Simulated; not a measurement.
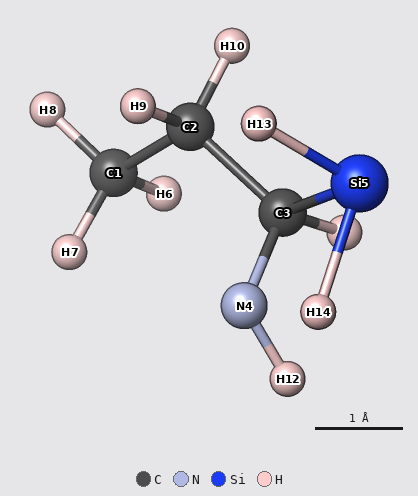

*The input geometry (ball-and-stick view, seen at a tilt; atoms are numbered from 1 in the order of the input).*

Bond lengths as drawn: C–C 1.52 Å, C–H 1.10 Å, C–N 1.40 Å, C–Si 1.97 Å, H–N 1.02 Å and H–Si 1.52 to 1.59 Å.

# Molecular dynamics, with input and output: C$_{3}$H$_{9}$NSi (part 1 of 4)

- system: C$_{3}$H$_{9}$NSi
- method: RKS PBE0-D4/def2-SVP

It belongs to a series of runs on one base structure; here: dynamics from the highest image of the converged band. Figures and captions count atoms from 1; the log counts them from 0 in places.

**Input file**
```yaml
crystal:
  periodic: [false, false, false]
  atoms:
    - { symbol: C, position_ang: [-1.541862, 0.779708, 0.805152] }
    - { symbol: C, position_ang: [-0.239196, 0.900219, 0.025543] }
    - { symbol: C, position_ang: [0.145409, -0.401786, -0.647067] }
    - { symbol: "N", position_ang: [0.663501, -1.387374, 0.206333] }
    - { symbol: Si, position_ang: [2.009438, -0.538925, -1.264979] }
    - { symbol: H, position_ang: [-2.379082, 0.486755, 0.150979] }
    - { symbol: H, position_ang: [-1.448926, 0.019147, 1.595411] }
    - { symbol: H, position_ang: [-1.811474, 1.734361, 1.282696] }
    - { symbol: H, position_ang: [0.577332, 1.201686, 0.70101] }
    - { symbol: H, position_ang: [-0.323818, 1.688708, -0.740678] }
    - { symbol: H, position_ang: [-0.573272, -0.736717, -1.411406] }
    - { symbol: H, position_ang: [0.333183, -2.309336, -0.092587] }
    - { symbol: H, position_ang: [2.626659, 0.378955, -0.216226] }
    - { symbol: H, position_ang: [1.949007, -1.844702, -0.365379] }
basis:
  gaussian: { orbitals: def2-SVP }
hamiltonian:
  xc: pbe0
  dispersion: d4
md:
  timestep: 0.5
  n_steps: 200
  ensemble: nve
  temperature: 300.0
  initial_velocities: maxwell_boltzmann
  seed: 5397
```

Hardware: 2 threads of Intel Xeon (Granite Rapids), 16 GiB of memory available, shared host.

Launch command:
```bash
dft run input.yaml --threads 2 --pin off --max-ram 3072MiB --backend cpu --events-out ev --progress --plain --runs-dir out
```

**Log**
```
Engine: dft, x86_64-unknown-linux-gnu
Functional definition: PBE0
  parameter a = 0.25
  parameter kappa = 0.804
  parameter beta = 0.06672455060314922
  exchange = (1 - a)*pbe_x(kappa = kappa, mu = beta*pi^2/3) + a*exact_x
  correlation = pbe_c(beta = beta)
1330 factors; integrals over basis functions are off by at most 3.4e-4 eV
mean field evaluation 1: about -12597.7049 eV, gradient 6.2e1 eV
mean field evaluation 2: about -12572.0665 eV, gradient 1.1e2 eV
mean field evaluation 4: about -12607.3039 eV, gradient 1.2e1 eV
mean field evaluation 8: about -12607.6823 eV, gradient 3.0e-1 eV
mean field evaluation 16: about -12607.6825 eV, gradient 3.3e-5 eV
mean field -12607.68251363 eV, -463.3237865817 hartree, gradient 3.3e-5 eV, S^2 0.000000; 0 other end points of the search recorded, 0 dependent functions left out
the calculation of the forces begins
reference -12607.68254199 eV, -463.3237876240 hartree; 24, 24 occupied and 95, 95 virtual orbitals, 1330 factors
md step     0: t =     0.00 fs  T =   300.0 K  F+E_penalty+E_count = -12607.93358162 eV  E_kin = 0.465336 eV  conserved = -12607.46824563 eV  (26 SCF iters)
these checks for a lower state are left out or cut short: starts, cluster_reference, orbital_swaps, neighbouring_geometries, increment
1330 factors; integrals over basis functions are off by at most 3.4e-4 eV
mean field -12607.66982239 eV, -463.3233201873 hartree, gradient 1.2e-5 eV, S^2 0.000000; 0 other end points of the search recorded, 0 dependent functions left out
the calculation of the forces begins
reference -12607.66985067 eV, -463.3233212266 hartree; 24, 24 occupied and 95, 95 virtual orbitals, 1330 factors
md step     1: t =     0.50 fs  T =   292.1 K  F+E_penalty+E_count = -12607.92118668 eV  E_kin = 0.453127 eV  conserved = -12607.46805995 eV  (30 SCF iters, 3 dispersion substeps)
[... from here on the SCF iterations and repeated set-up lines of each step are left out, up to the last step ...]
md step     2: t =     1.00 fs  T =   270.9 K  F+E_penalty+E_count = -12607.88761263 eV  E_kin = 0.420166 eV  conserved = -12607.46744617 eV  (30 SCF iters, 3 dispersion substeps)
md step     3: t =     1.50 fs  T =   242.3 K  F+E_penalty+E_count = -12607.84252336 eV  E_kin = 0.375882 eV  conserved = -12607.46664120 eV  (30 SCF iters, 3 dispersion substeps)
md step     4: t =     2.00 fs  T =   214.3 K  F+E_penalty+E_count = -12607.79838382 eV  E_kin = 0.332366 eV  conserved = -12607.46601830 eV  (31 SCF iters, 3 dispersion substeps)
md step     5: t =     2.50 fs  T =   192.8 K  F+E_penalty+E_count = -12607.76483323 eV  E_kin = 0.298979 eV  conserved = -12607.46585435 eV  (31 SCF iters, 3 dispersion substeps)
md step     6: t =     3.00 fs  T =   179.5 K  F+E_penalty+E_count = -12607.74453460 eV  E_kin = 0.278394 eV  conserved = -12607.46614020 eV  (30 SCF iters, 3 dispersion substeps)
md step     7: t =     3.50 fs  T =   171.9 K  F+E_penalty+E_count = -12607.73323492 eV  E_kin = 0.266614 eV  conserved = -12607.46662068 eV  (31 SCF iters, 3 dispersion substeps)
md step     8: t =     4.00 fs  T =   165.4 K  F+E_penalty+E_count = -12607.72349106 eV  E_kin = 0.256479 eV  conserved = -12607.46701180 eV  (27 SCF iters, 3 dispersion substeps)
md step     9: t =     4.50 fs  T =   155.9 K  F+E_penalty+E_count = -12607.70899600 eV  E_kin = 0.241831 eV  conserved = -12607.46716480 eV  (27 SCF iters, 3 dispersion substeps)
md step    10: t =     5.00 fs  T =   141.8 K  F+E_penalty+E_count = -12607.68702921 eV  E_kin = 0.219953 eV  conserved = -12607.46707632 eV  (27 SCF iters, 3 dispersion substeps)
md step    11: t =     5.50 fs  T =   123.7 K  F+E_penalty+E_count = -12607.65870489 eV  E_kin = 0.191889 eV  conserved = -12607.46681567 eV  (27 SCF iters, 3 dispersion substeps)
md step    12: t =     6.00 fs  T =   104.1 K  F+E_penalty+E_count = -12607.62799162 eV  E_kin = 0.161527 eV  conserved = -12607.46646500 eV  (27 SCF iters, 3 dispersion substeps)
md step    13: t =     6.50 fs  T =    86.6 K  F+E_penalty+E_count = -12607.60041022 eV  E_kin = 0.134308 eV  conserved = -12607.46610255 eV  (29 SCF iters, 3 dispersion substeps)
md step    14: t =     7.00 fs  T =    74.7 K  F+E_penalty+E_count = -12607.58172134 eV  E_kin = 0.115911 eV  conserved = -12607.46581073 eV  (26 SCF iters, 3 dispersion substeps)
md step    15: t =     7.50 fs  T =    71.5 K  F+E_penalty+E_count = -12607.57654781 eV  E_kin = 0.110869 eV  conserved = -12607.46567875 eV  (25 SCF iters, 3 dispersion substeps)
md step    16: t =     8.00 fs  T =    78.1 K  F+E_penalty+E_count = -12607.58695483 eV  E_kin = 0.121177 eV  conserved = -12607.46577808 eV  (25 SCF iters, 3 dispersion substeps)
md step    17: t =     8.50 fs  T =    93.6 K  F+E_penalty+E_count = -12607.61137519 eV  E_kin = 0.145256 eV  conserved = -12607.46611885 eV  (26 SCF iters, 3 dispersion substeps)
md step    18: t =     9.00 fs  T =   114.7 K  F+E_penalty+E_count = -12607.64454236 eV  E_kin = 0.177932 eV  conserved = -12607.46661071 eV  (28 SCF iters, 3 dispersion substeps)
md step    19: t =     9.50 fs  T =   136.6 K  F+E_penalty+E_count = -12607.67897044 eV  E_kin = 0.211905 eV  conserved = -12607.46706546 eV  (30 SCF iters, 3 dispersion substeps)
md step    20: t =    10.00 fs  T =   155.1 K  F+E_penalty+E_count = -12607.70785576 eV  E_kin = 0.240584 eV  conserved = -12607.46727197 eV  (30 SCF iters, 3 dispersion substeps)
md step    21: t =    10.50 fs  T =   168.3 K  F+E_penalty+E_count = -12607.72824640 eV  E_kin = 0.261126 eV  conserved = -12607.46712013 eV  (30 SCF iters, 3 dispersion substeps)
md step    22: t =    11.00 fs  T =   177.9 K  F+E_penalty+E_count = -12607.74259249 eV  E_kin = 0.275886 eV  conserved = -12607.46670693 eV  (31 SCF iters, 3 dispersion substeps)
md step    23: t =    11.50 fs  T =   187.5 K  F+E_penalty+E_count = -12607.75719976 eV  E_kin = 0.290893 eV  conserved = -12607.46630638 eV  (31 SCF iters, 3 dispersion substeps)
md step    24: t =    12.00 fs  T =   201.1 K  F+E_penalty+E_count = -12607.77814600 eV  E_kin = 0.311972 eV  conserved = -12607.46617429 eV  (31 SCF iters, 3 dispersion substeps)
md step    25: t =    12.50 fs  T =   219.9 K  F+E_penalty+E_count = -12607.80751246 eV  E_kin = 0.341160 eV  conserved = -12607.46635222 eV  (31 SCF iters, 3 dispersion substeps)
md step    26: t =    13.00 fs  T =   242.4 K  F+E_penalty+E_count = -12607.84272046 eV  E_kin = 0.376051 eV  conserved = -12607.46666966 eV  (31 SCF iters, 3 dispersion substeps)
md step    27: t =    13.50 fs  T =   265.6 K  F+E_penalty+E_count = -12607.87896792 eV  E_kin = 0.412046 eV  conserved = -12607.46692175 eV  (31 SCF iters, 3 dispersion substeps)
md step    28: t =    14.00 fs  T =   287.1 K  F+E_penalty+E_count = -12607.91229083 eV  E_kin = 0.445277 eV  conserved = -12607.46701368 eV  (31 SCF iters, 3 dispersion substeps)
md step    29: t =    14.50 fs  T =   305.7 K  F+E_penalty+E_count = -12607.94110054 eV  E_kin = 0.474130 eV  conserved = -12607.46697025 eV  (31 SCF iters, 3 dispersion substeps)
md step    30: t =    15.00 fs  T =   321.8 K  F+E_penalty+E_count = -12607.96594326 eV  E_kin = 0.499080 eV  conserved = -12607.46686360 eV  (31 SCF iters, 3 dispersion substeps)
md step    31: t =    15.50 fs  T =   336.3 K  F+E_penalty+E_count = -12607.98845236 eV  E_kin = 0.521697 eV  conserved = -12607.46675503 eV  (31 SCF iters, 3 dispersion substeps)
md step    32: t =    16.00 fs  T =   350.5 K  F+E_penalty+E_count = -12608.01039887 eV  E_kin = 0.543727 eV  conserved = -12607.46667229 eV  (31 SCF iters, 3 dispersion substeps)
md step    33: t =    16.50 fs  T =   365.3 K  F+E_penalty+E_count = -12608.03319516 eV  E_kin = 0.566573 eV  conserved = -12607.46662212 eV  (31 SCF iters, 3 dispersion substeps)
md step    34: t =    17.00 fs  T =   381.1 K  F+E_penalty+E_count = -12608.05773928 eV  E_kin = 0.591132 eV  conserved = -12607.46660726 eV  (31 SCF iters, 3 dispersion substeps)
md step    35: t =    17.50 fs  T =   398.2 K  F+E_penalty+E_count = -12608.08434695 eV  E_kin = 0.617709 eV  conserved = -12607.46663759 eV  (31 SCF iters, 3 dispersion substeps)
md step    36: t =    18.00 fs  T =   416.4 K  F+E_penalty+E_count = -12608.11260226 eV  E_kin = 0.645875 eV  conserved = -12607.46672769 eV  (30 SCF iters, 3 dispersion substeps)
md step    37: t =    18.50 fs  T =   434.7 K  F+E_penalty+E_count = -12608.14120074 eV  E_kin = 0.674331 eV  conserved = -12607.46686989 eV  (27 SCF iters, 3 dispersion substeps)
md step    38: t =    19.00 fs  T =   452.0 K  F+E_penalty+E_count = -12608.16814922 eV  E_kin = 0.701142 eV  conserved = -12607.46700703 eV  (31 SCF iters, 3 dispersion substeps)
md step    39: t =    19.50 fs  T =   467.2 K  F+E_penalty+E_count = -12608.19168297 eV  E_kin = 0.724643 eV  conserved = -12607.46704044 eV  (30 SCF iters, 3 dispersion substeps)
md step    40: t =    20.00 fs  T =   480.2 K  F+E_penalty+E_count = -12608.21171382 eV  E_kin = 0.744812 eV  conserved = -12607.46690151 eV  (31 SCF iters, 3 dispersion substeps)
md step    41: t =    20.50 fs  T =   492.6 K  F+E_penalty+E_count = -12608.23070609 eV  E_kin = 0.764052 eV  conserved = -12607.46665427 eV  (31 SCF iters, 3 dispersion substeps)
md step    42: t =    21.00 fs  T =   506.8 K  F+E_penalty+E_count = -12608.25257643 eV  E_kin = 0.786073 eV  conserved = -12607.46650318 eV  (30 SCF iters, 3 dispersion substeps)
md step    43: t =    21.50 fs  T =   524.1 K  F+E_penalty+E_count = -12608.27964725 eV  E_kin = 0.813017 eV  conserved = -12607.46663075 eV  (31 SCF iters, 3 dispersion substeps)
md step    44: t =    22.00 fs  T =   543.5 K  F+E_penalty+E_count = -12608.31002135 eV  E_kin = 0.843015 eV  conserved = -12607.46700611 eV  (31 SCF iters, 3 dispersion substeps)
md step    45: t =    22.50 fs  T =   561.3 K  F+E_penalty+E_count = -12608.33805582 eV  E_kin = 0.870661 eV  conserved = -12607.46739531 eV  (31 SCF iters, 3 dispersion substeps)
md step    46: t =    23.00 fs  T =   573.9 K  F+E_penalty+E_count = -12608.35778765 eV  E_kin = 0.890220 eV  conserved = -12607.46756744 eV  (31 SCF iters, 3 dispersion substeps)
md step    47: t =    23.50 fs  T =   579.5 K  F+E_penalty+E_count = -12608.36640411 eV  E_kin = 0.898942 eV  conserved = -12607.46746196 eV  (30 SCF iters, 3 dispersion substeps)
md step    48: t =    24.00 fs  T =   579.0 K  F+E_penalty+E_count = -12608.36529388 eV  E_kin = 0.898114 eV  conserved = -12607.46717959 eV  (30 SCF iters, 3 dispersion substeps)
md step    49: t =    24.50 fs  T =   574.9 K  F+E_penalty+E_count = -12608.35867003 eV  E_kin = 0.891798 eV  conserved = -12607.46687154 eV  (30 SCF iters, 3 dispersion substeps)
md step    50: t =    25.00 fs  T =   570.3 K  F+E_penalty+E_count = -12608.35130530 eV  E_kin = 0.884655 eV  conserved = -12607.46665006 eV  (29 SCF iters, 3 dispersion substeps)
md step    51: t =    25.50 fs  T =   567.4 K  F+E_penalty+E_count = -12608.34674174 eV  E_kin = 0.880177 eV  conserved = -12607.46656427 eV  (31 SCF iters, 3 dispersion substeps)
md step    52: t =    26.00 fs  T =   567.2 K  F+E_penalty+E_count = -12608.34644628 eV  E_kin = 0.879835 eV  conserved = -12607.46661161 eV  (30 SCF iters, 3 dispersion substeps)
md step    53: t =    26.50 fs  T =   569.3 K  F+E_penalty+E_count = -12608.34977973 eV  E_kin = 0.883019 eV  conserved = -12607.46676076 eV  (30 SCF iters, 3 dispersion substeps)
md step    54: t =    27.00 fs  T =   572.2 K  F+E_penalty+E_count = -12608.35447380 eV  E_kin = 0.887510 eV  conserved = -12607.46696378 eV  (30 SCF iters, 3 dispersion substeps)
md step    55: t =    27.50 fs  T =   573.9 K  F+E_penalty+E_count = -12608.35741608 eV  E_kin = 0.890257 eV  conserved = -12607.46715953 eV  (27 SCF iters, 3 dispersion substeps)
md step    56: t =    28.00 fs  T =   572.7 K  F+E_penalty+E_count = -12608.35566733 eV  E_kin = 0.888394 eV  conserved = -12607.46727324 eV  (30 SCF iters, 3 dispersion substeps)
md step    57: t =    28.50 fs  T =   567.6 K  F+E_penalty+E_count = -12608.34767518 eV  E_kin = 0.880450 eV  conserved = -12607.46722556 eV  (31 SCF iters, 3 dispersion substeps)
md step    58: t =    29.00 fs  T =   559.3 K  F+E_penalty+E_count = -12608.33449720 eV  E_kin = 0.867531 eV  conserved = -12607.46696581 eV  (30 SCF iters, 3 dispersion substeps)
md step    59: t =    29.50 fs  T =   550.5 K  F+E_penalty+E_count = -12608.32047273 eV  E_kin = 0.853937 eV  conserved = -12607.46653606 eV  (30 SCF iters, 3 dispersion substeps)
md step    60: t =    30.00 fs  T =   545.6 K  F+E_penalty+E_count = -12608.31240905 eV  E_kin = 0.846291 eV  conserved = -12607.46611766 eV  (30 SCF iters, 3 dispersion substeps)
md step    61: t =    30.50 fs  T =   548.5 K  F+E_penalty+E_count = -12608.31671365 eV  E_kin = 0.850743 eV  conserved = -12607.46597063 eV  (29 SCF iters, 3 dispersion substeps)
md step    62: t =    31.00 fs  T =   560.4 K  F+E_penalty+E_count = -12608.33551348 eV  E_kin = 0.869270 eV  conserved = -12607.46624376 eV  (29 SCF iters, 3 dispersion substeps)
md step    63: t =    31.50 fs  T =   578.8 K  F+E_penalty+E_count = -12608.36453081 eV  E_kin = 0.897712 eV  conserved = -12607.46681925 eV  (29 SCF iters, 3 dispersion substeps)
md step    64: t =    32.00 fs  T =   598.0 K  F+E_penalty+E_count = -12608.39489191 eV  E_kin = 0.927517 eV  conserved = -12607.46737498 eV  (29 SCF iters, 3 dispersion substeps)
md step    65: t =    32.50 fs  T =   612.7 K  F+E_penalty+E_count = -12608.41792621 eV  E_kin = 0.950305 eV  conserved = -12607.46762114 eV  (29 SCF iters, 3 dispersion substeps)
md step    66: t =    33.00 fs  T =   620.3 K  F+E_penalty+E_count = -12608.42957585 eV  E_kin = 0.962101 eV  conserved = -12607.46747487 eV  (31 SCF iters, 3 dispersion substeps)
md step    67: t =    33.50 fs  T =   622.0 K  F+E_penalty+E_count = -12608.43180018 eV  E_kin = 0.964746 eV  conserved = -12607.46705401 eV  (31 SCF iters, 3 dispersion substeps)
md step    68: t =    34.00 fs  T =   621.7 K  F+E_penalty+E_count = -12608.43091340 eV  E_kin = 0.964349 eV  conserved = -12607.46656393 eV  (32 SCF iters, 3 dispersion substeps)
md step    69: t =    34.50 fs  T =   624.3 K  F+E_penalty+E_count = -12608.43448823 eV  E_kin = 0.968304 eV  conserved = -12607.46618389 eV  (32 SCF iters, 3 dispersion substeps)
md step    70: t =    35.00 fs  T =   633.4 K  F+E_penalty+E_count = -12608.44854053 eV  E_kin = 0.982527 eV  conserved = -12607.46601311 eV  (31 SCF iters, 3 dispersion substeps)
md step    71: t =    35.50 fs  T =   651.0 K  F+E_penalty+E_count = -12608.47588872 eV  E_kin = 1.009818 eV  conserved = -12607.46607057 eV  (31 SCF iters, 3 dispersion substeps)
md step    72: t =    36.00 fs  T =   676.6 K  F+E_penalty+E_count = -12608.51576048 eV  E_kin = 1.049439 eV  conserved = -12607.46632186 eV  (31 SCF iters, 3 dispersion substeps)
md step    73: t =    36.50 fs  T =   707.6 K  F+E_penalty+E_count = -12608.56428601 eV  E_kin = 1.097582 eV  conserved = -12607.46670379 eV  (28 SCF iters, 3 dispersion substeps)
md step    74: t =    37.00 fs  T =   740.4 K  F+E_penalty+E_count = -12608.61550810 eV  E_kin = 1.148374 eV  conserved = -12607.46713419 eV  (30 SCF iters, 3 dispersion substeps)
md step    75: t =    37.50 fs  T =   770.6 K  F+E_penalty+E_count = -12608.66274281 eV  E_kin = 1.195235 eV  conserved = -12607.46750803 eV  (30 SCF iters, 3 dispersion substeps)
md step    76: t =    38.00 fs  T =   794.6 K  F+E_penalty+E_count = -12608.70029304 eV  E_kin = 1.232593 eV  conserved = -12607.46770018 eV  (29 SCF iters, 3 dispersion substeps)
md step    77: t =    38.50 fs  T =   810.9 K  F+E_penalty+E_count = -12608.72540628 eV  E_kin = 1.257806 eV  conserved = -12607.46760047 eV  (31 SCF iters, 3 dispersion substeps)
md step    78: t =    39.00 fs  T =   820.5 K  F+E_penalty+E_count = -12608.73990503 eV  E_kin = 1.272719 eV  conserved = -12607.46718593 eV  (31 SCF iters, 3 dispersion substeps)
md step    79: t =    39.50 fs  T =   827.6 K  F+E_penalty+E_count = -12608.75037371 eV  E_kin = 1.283773 eV  conserved = -12607.46660109 eV  (30 SCF iters, 3 dispersion substeps)
md step    80: t =    40.00 fs  T =   837.9 K  F+E_penalty+E_count = -12608.76583797 eV  E_kin = 1.299697 eV  conserved = -12607.46614147 eV  (31 SCF iters, 3 dispersion substeps)
md step    81: t =    40.50 fs  T =   855.7 K  F+E_penalty+E_count = -12608.79332297 eV  E_kin = 1.327240 eV  conserved = -12607.46608254 eV  (31 SCF iters, 3 dispersion substeps)
md step    82: t =    41.00 fs  T =   881.5 K  F+E_penalty+E_count = -12608.83383151 eV  E_kin = 1.367366 eV  conserved = -12607.46646571 eV  (31 SCF iters, 3 dispersion substeps)
md step    83: t =    41.50 fs  T =   912.0 K  F+E_penalty+E_count = -12608.88175452 eV  E_kin = 1.414690 eV  conserved = -12607.46706430 eV  (30 SCF iters, 3 dispersion substeps)
md step    84: t =    42.00 fs  T =   941.7 K  F+E_penalty+E_count = -12608.92820515 eV  E_kin = 1.460642 eV  conserved = -12607.46756285 eV  (30 SCF iters, 3 dispersion substeps)
md step    85: t =    42.50 fs  T =   965.7 K  F+E_penalty+E_count = -12608.96573260 eV  E_kin = 1.497972 eV  conserved = -12607.46776050 eV  (30 SCF iters, 3 dispersion substeps)
md step    86: t =    43.00 fs  T =   982.4 K  F+E_penalty+E_count = -12608.99143968 eV  E_kin = 1.523803 eV  conserved = -12607.46763669 eV  (30 SCF iters, 3 dispersion substeps)
md step    87: t =    43.50 fs  T =   992.9 K  F+E_penalty+E_count = -12609.00741692 eV  E_kin = 1.540119 eV  conserved = -12607.46729758 eV  (29 SCF iters, 3 dispersion substeps)
md step    88: t =    44.00 fs  T =  1000.7 K  F+E_penalty+E_count = -12609.01916833 eV  E_kin = 1.552269 eV  conserved = -12607.46689932 eV  (29 SCF iters, 3 dispersion substeps)
md step    89: t =    44.50 fs  T =  1010.0 K  F+E_penalty+E_count = -12609.03316892 eV  E_kin = 1.566575 eV  conserved = -12607.46659376 eV  (29 SCF iters, 3 dispersion substeps)
md step    90: t =    45.00 fs  T =  1023.7 K  F+E_penalty+E_count = -12609.05442697 eV  E_kin = 1.587928 eV  conserved = -12607.46649867 eV  (29 SCF iters, 3 dispersion substeps)
md step    91: t =    45.50 fs  T =  1043.1 K  F+E_penalty+E_count = -12609.08460861 eV  E_kin = 1.617938 eV  conserved = -12607.46667058 eV  (29 SCF iters, 3 dispersion substeps)
md step    92: t =    46.00 fs  T =  1066.4 K  F+E_penalty+E_count = -12609.12113392 eV  E_kin = 1.654042 eV  conserved = -12607.46709173 eV  (28 SCF iters, 3 dispersion substeps)
md step    93: t =    46.50 fs  T =  1089.4 K  F+E_penalty+E_count = -12609.15746608 eV  E_kin = 1.689795 eV  conserved = -12607.46767064 eV  (29 SCF iters, 3 dispersion substeps)
md step    94: t =    47.00 fs  T =  1106.5 K  F+E_penalty+E_count = -12609.18460259 eV  E_kin = 1.716352 eV  conserved = -12607.46825021 eV  (29 SCF iters, 3 dispersion substeps)
md step    95: t =    47.50 fs  T =  1112.1 K  F+E_penalty+E_count = -12609.19359801 eV  E_kin = 1.724964 eV  conserved = -12607.46863362 eV  (29 SCF iters, 3 dispersion substeps)
md step    96: t =    48.00 fs  T =  1102.5 K  F+E_penalty+E_count = -12609.17867312 eV  E_kin = 1.710034 eV  conserved = -12607.46863917 eV  (29 SCF iters, 3 dispersion substeps)
md step    97: t =    48.50 fs  T =  1077.8 K  F+E_penalty+E_count = -12609.13994588 eV  E_kin = 1.671735 eV  conserved = -12607.46821062 eV  (29 SCF iters, 3 dispersion substeps)
```

The PBE0-D4/def2-SVP dynamics run behind this (14 atoms in its input) took 6.5 min (wall time) on 2 threads of Intel Xeon 6975P-C (Granite Rapids). The machine was shared, and the program was a development build.
